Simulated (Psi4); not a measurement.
# C7H12 (SMILES CC1=CCCCC1): B3LYP/def2-TZVP (density fitting)

Aim: the vertical ionisation energy of C7H12 at B3LYP/def2-TZVP (density fitting), from 2 runs. 

The calculation is run with Psi4 1.11.

## 1. The system as given

C7H12: 19 atoms, total charge 0, spin state singlet. SMILES: `CC1=CCCCC1`. The shape is that of a PBE0-D4/def2-TZVP optimisation. This is one conformer, not always the lowest.

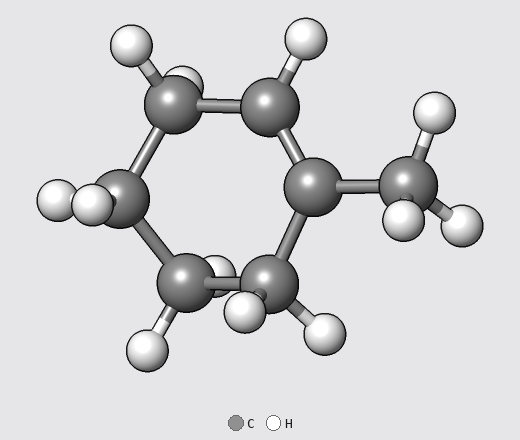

The structure, seen from a chosen angle (carbon grey, hydrogen white).

## 2. Energy and forces at B3LYP/def2-TZVP (density fitting)

Input file job.py:

```python
import psi4

psi4.set_memory(2200000000)
psi4.set_num_threads(1)
psi4.set_output_file('c7h12.out', False)

molecule = psi4.geometry("""
0 1
C
C 1 1.493801
C 2 1.331996 1 122.28716
C 3 1.496605 2 124.36457 1 -178.06539
C 4 1.521648 3 112.10757 2 13.99341
C 5 1.519632 4 110.45681 3 -44.65843
C 2 1.502221 3 121.66448 4 1.76013
H 1 1.095543 2 111.03863 3 -119.39525
H 1 1.091236 8 108.3338 2 -123.06494
H 1 1.095867 9 108.18326 8 115.03424
H 3 1.087902 2 118.67013 1 1.55218
H 4 1.098947 3 109.48487 11 72.05584
H 4 1.095516 12 105.36627 3 117.65514
H 5 1.0963 6 109.04321 7 -58.90568
H 5 1.0935 14 106.82332 6 119.85039
H 6 1.096262 5 109.05217 15 63.60339
H 6 1.093577 16 106.73485 5 119.84872
H 7 1.099162 2 108.80872 3 -108.56693
H 7 1.0965 18 105.24797 2 116.74679
symmetry c1
""")

psi4.set_options({
    'reference': 'rks',
    'puream': True,
    'e_convergence': 1e-09,
    'd_convergence': 1e-08,
    'scf_type': 'df',
    'dft_radial_points': 99,
    'dft_spherical_points': 590,
})

result, w = psi4.gradient('b3lyp/def2-TZVP', return_wfn=True)
print('gradient / Eh bohr^-1')
print(result.np.round(6))
print(f'energy = {w.energy():.10f} Eh')
for k, v in sorted(psi4.core.scalar_variables().items()):
    print(f'{k:45s} {v:18.10f}')
```

Run with:

```bash
$ python job.py
```

c7h12.out:

```text
[...]
  Running in c1 symmetry.
[...]
  Nuclear repulsion =  308.008254807638593
[...]
  Multiplicity = 1
[...]
  Nalpha       = 27
  Nbeta        = 27
[...]
    Number of basis functions: 289
[...]
   @DF-RKS iter   1:  -273.18985913987427    3.74136e-01   4.47067e-03 ADIIS/DIIS
[...]
   @DF-RKS iter  12:  -274.06985338551260   -6.87805e-12   7.55705e-09 DIIS
[...]
    Orbital Energies [Eh]
    ---------------------
    Doubly Occupied:
       1A    -10.166703     2A    -10.164858     3A    -10.163755
       4A    -10.161695     5A    -10.161023     6A    -10.160190
       7A    -10.154337     8A     -0.839641     9A     -0.767254
      10A     -0.740931    11A     -0.678449    12A     -0.618284
      13A     -0.586978    14A     -0.506211    15A     -0.478217
      16A     -0.445819    17A     -0.431163    18A     -0.429186
      19A     -0.408508    20A     -0.393406    21A     -0.375347
      22A     -0.369814    23A     -0.362441    24A     -0.327164
      25A     -0.316673    26A     -0.304306    27A     -0.233802
[...]
  @DF-RKS Final Energy:  -274.06985338551260
   => Energetics <=
    Nuclear Repulsion Energy =            308.0082548076385933
    One-Electron Energy =                -977.8752938963494898
    Two-Electron Energy =                 430.2745719907427429
    DFT Exchange-Correlation Energy =     -34.4773862875443768
    Empirical Dispersion Energy =           0.0000000000000000
    VV10 Nonlocal Energy =                  0.0000000000000000
    Total Energy =                       -274.0698533855126016
[...]
 Multipole Moments:
 ------------------------------------------------------------------------------------
     Multipole            Electronic (a.u.)      Nuclear  (a.u.)        Total (a.u.)
 ------------------------------------------------------------------------------------
 L = 1.  Multiply by 2.5417464519 to convert [e a0] to [Debye]
 Dipole X            :          0.0376462           -0.0431789           -0.0055327
 Dipole Y            :         -0.9810519            1.0808306            0.0997787
 Dipole Z            :          0.3157403           -0.2758776            0.0398626
 Magnitude           :                                                    0.1075892
[...]
  -Total Gradient:
     Atom            X                  Y                   Z
    ------   -----------------  -----------------  -----------------
       1       -0.000004874489     0.000126596988     0.004304173248
       2       -0.000100957673     0.002159884668     0.000030129730
       3       -0.000063794060     0.002646498147     0.003367611934
       4       -0.000639211383     0.004847460546    -0.002296839617
       5        0.002899003031    -0.000592014009    -0.004599291692
       6       -0.002738643085    -0.003887288105    -0.002732042157
       7        0.000614549492    -0.004254894066     0.002764599094
       8        0.000335714192     0.000235111582     0.000296531070
       9       -0.000010017864    -0.000614653401     0.000211582398
      10       -0.000309025476     0.000247596400     0.000304962701
      11        0.000029532958    -0.000505554213    -0.000668215692
      12        0.000403629978     0.000093638747    -0.000153562818
[...]
```

The script printed:

```text
gradient / Eh bohr^-1
[[-5.000e-06  1.270e-04  4.304e-03]
 [-1.010e-04  2.160e-03  3.000e-05]
 [-6.400e-05  2.646e-03  3.368e-03]
 [-6.390e-04  4.847e-03 -2.297e-03]
 [ 2.899e-03 -5.920e-04 -4.599e-03]
 [-2.739e-03 -3.887e-03 -2.732e-03]
 [ 6.150e-04 -4.255e-03  2.765e-03]
 [ 3.360e-04  2.350e-04  2.970e-04]
 [-1.000e-05 -6.150e-04  2.120e-04]
 [-3.090e-04  2.480e-04  3.050e-04]
 [ 3.000e-05 -5.060e-04 -6.680e-04]
 [ 4.040e-04  9.400e-05 -1.540e-04]
 [-3.860e-04 -1.120e-04 -1.030e-04]
 [-3.810e-04  4.900e-05 -5.150e-04]
 [ 2.740e-04 -3.800e-05  3.280e-04]
 [ 3.840e-04 -4.600e-04 -1.950e-04]
 [-2.790e-04  3.010e-04  8.400e-05]
 [-4.270e-04 -2.060e-04 -9.200e-05]
 [ 4.010e-04 -3.800e-05 -3.390e-04]]
energy = -274.0698533855 Eh
CURRENT ENERGY                                   -274.0698533855
CURRENT REFERENCE ENERGY                         -274.0698533855
DD SOLVATION ENERGY                                 0.0000000000
DFT FUNCTIONAL TOTAL ENERGY                      -274.0698533855
DFT TOTAL ENERGY                                 -274.0698533855
DFT VV10 ENERGY                                     0.0000000000
DFT XC ENERGY                                     -34.4773862875
GRID ELECTRONS ALPHA                               26.9999994437
GRID ELECTRONS BETA                                26.9999994437
GRID ELECTRONS TOTAL                               53.9999988874
NUCLEAR REPULSION ENERGY                          308.0082548076
ONE-ELECTRON ENERGY                              -977.8752938963
PCM POLARIZATION ENERGY                             0.0000000000
PE ENERGY                                           0.0000000000
SCF ITERATION ENERGY                             -274.0698533855
SCF ITERATIONS                                     12.0000000000
SCF TOTAL ENERGY                                 -274.0698533855
TWO-ELECTRON ENERGY                               430.2745719907
XC GRID RADIAL POINTS                              99.0000000000
XC GRID SPHERICAL POINTS                          590.0000000000
XC GRID TOTAL POINTS                          1023427.0000000000
```

Wall time 2.9 min (1 thread of AMD EPYC 7B13 (Zen 3), shared host); peak memory 1.9 GiB.

## 3. The doublet cation

Input file input.inp:

```
memory 2200 MB

molecule {
  1 2
  C      4.54040717     1.18155126    -0.25188160
  C      1.77713624     0.60983352    -0.17383591
  C      0.03352374     2.31249565    -0.80358714
  C     -2.75573092     1.86073773    -0.68302261
  C     -3.40575891    -0.49720584     0.82894726
  C     -1.67100922    -2.66661143     0.10030666
  C      1.06892358    -2.00745606     0.66695994
  H      5.52211989    -0.07402057    -1.57317810
  H      4.90145824     3.13084155    -0.81961201
  H      5.40958670     0.87713528     1.60296019
  H      0.65080278     4.16707287    -1.44074609
  H     -3.51524964     1.69956298    -2.60912596
  H     -3.68857532     3.51662914     0.13774214
  H     -3.17670520    -0.09767994     2.84881882
  H     -5.38655093    -1.01109796     0.54180338
  H     -1.87657363    -3.04557711    -1.92597107
  H     -2.20625525    -4.40147450     1.08744290
  H      1.44131301    -2.18047939     2.70308315
  H      2.33711878    -3.37420048    -0.23704725
  units au
  symmetry c1
  no_reorient
  no_com
}

set reference uks
set puream true
set e_convergence 1e-09
set d_convergence 1e-08
set scf_type df
set dft_radial_points 99
set dft_spherical_points 590
set maxiter 100

e_tot, wfn = gradient('b3lyp/def2-TZVP', return_wfn=True)
oeprop(wfn, 'MULLIKEN_CHARGES', 'LOWDIN_CHARGES', 'WIBERG_LOWDIN_INDICES')
```

Run with:

```bash
$ psi4 -n 1 input.inp input.out
```

input.out:

```text
[...]
  Running in c1 symmetry.
[...]
  Nuclear repulsion =  308.008287542267283
[...]
  Multiplicity = 2
[...]
  Nalpha       = 27
  Nbeta        = 26
[...]
    Number of basis functions: 289
[...]
   @DF-UKS iter   1:  -273.11341080351400    4.50585e-01   3.92008e-03 ADIIS/DIIS
[...]
   @DF-UKS iter  15:  -273.75663416186563   -2.84217e-11   8.55401e-09 DIIS
[...]
   @S^2 Observed:                7.522608377E-01
[...]
    Orbital Energies [Eh]
    ---------------------
    Alpha Occupied:
       1A    -10.441248     2A    -10.432391     3A    -10.367767
       4A    -10.363935     5A    -10.359556     6A    -10.333265
       7A    -10.332566     8A     -1.076860     9A     -0.972328
      10A     -0.952066    11A     -0.885957    12A     -0.829292
      13A     -0.782966    14A     -0.715060    15A     -0.684957
      16A     -0.653082    17A     -0.642463    18A     -0.628039
      19A     -0.606218    20A     -0.595748    21A     -0.580817
      22A     -0.566224    23A     -0.562575    24A     -0.505580
      25A     -0.502114    26A     -0.498592    27A     -0.490594
    Alpha Virtual:
[...]
  @DF-UKS Final Energy:  -273.75663416186563
   => Energetics <=
    Nuclear Repulsion Energy =            308.0082875422672828
    One-Electron Energy =                -966.8147150581438609
    Two-Electron Energy =                 419.2794848873263049
    DFT Exchange-Correlation Energy =     -34.2296915333154246
    Empirical Dispersion Energy =           0.0000000000000000
    VV10 Nonlocal Energy =                  0.0000000000000000
    Total Energy =                       -273.7566341618656338
[...]
 Multipole Moments:
 ------------------------------------------------------------------------------------
     Multipole            Electronic (a.u.)      Nuclear  (a.u.)        Total (a.u.)
 ------------------------------------------------------------------------------------
 L = 1.  Multiply by 2.5417464519 to convert [e a0] to [Debye]
 Dipole X            :          2.5954118           -2.0625605            0.5328513
 Dipole Y            :         -3.3367285            3.9667809            0.6300524
 Dipole Z            :          1.3778593           -1.5805103           -0.2026510
 Magnitude           :                                                    0.8496846
[...]
  -Total Gradient:
     Atom            X                  Y                   Z
    ------   -----------------  -----------------  -----------------
       1        0.009009517878    -0.012990639998     0.003101163108
       2       -0.070428749187     0.068838477986    -0.027761489285
       3        0.070561031630    -0.055950365033     0.023369168927
       4       -0.015476363861     0.001811376464    -0.013896379467
       5        0.005059290847     0.006327812873    -0.004841398882
       6        0.007286385280     0.005656181449     0.002114167660
       7        0.003957197775    -0.005007089479     0.012008884061
       8        0.001078464099     0.002440202321    -0.000941056031
       9       -0.000767411686     0.001299923664    -0.000232268951
      10        0.000781990133     0.003143096080    -0.000089466444
      11        0.000141483346     0.000407369479     0.000856586933
      12       -0.001837423569    -0.003314292269     0.004887979715
[...]
  Mulliken Charges: (a.u.)
   Center  Symbol    Alpha    Beta     Spin     Total
       1     C     3.15984  3.16864 -0.00880 -0.32847
       2     C     3.11600  2.76799  0.34801  0.11602
       3     C     3.24534  2.78309  0.46225 -0.02843
       4     C     3.08443  3.09703 -0.01260 -0.18147
       5     C     3.11284  3.10341  0.00943 -0.21625
       6     C     3.10559  3.09871  0.00688 -0.20430
       7     C     3.09191  3.10008 -0.00817 -0.19198
       8     H     0.42225  0.38785  0.03440  0.18990
       9     H     0.42127  0.42131 -0.00004  0.15742
      10     H     0.42318  0.39123  0.03195  0.18559
      11     H     0.39392  0.40960 -0.01568  0.19649
[...]
```

It took 6 min on 1 thread of AMD EPYC 7B13 (Zen 3), shared host; peak memory 1.9 GiB.

## 4. Results

Level: B3LYP/def2-TZVP (density fitting).

```
                                          quantity          value
                       singlet C7H12: total energy  -274.06985 Eh
                      singlet C7H12: dipole moment         0.27 D
                        singlet C7H12: HOMO energy       -6.36 eV
                        singlet C7H12: LUMO energy        0.48 eV
                      singlet C7H12: HOMO–LUMO gap        6.84 eV
           singlet C7H12: largest force on an atom     0.282 eV/Å
                      doublet cation: total energy  -273.75663 Eh
doublet cation: HOMO energy (highest over α and β)      -13.35 eV
 doublet cation: LUMO energy (lowest over α and β)      -10.67 eV
                              doublet cation: ⟨S²⟩          0.752
          doublet cation: largest force on an atom     5.262 eV/Å
vertical ionisation energy (to the doublet cation)       8.523 eV
```

In words: Removing an electron at fixed nuclei costs 8.52 eV (822 kJ/mol). The largest force (singlet C7H12) is 0.28 eV/Å: the shape isn't a stationary point for this species at this level. −ε(HOMO) before ionisation, 6.36 eV, is 2.16 eV below this ionisation energy. Mulliken charges (doublet cation) run from -0.33 on C1 to +0.20 on H11.
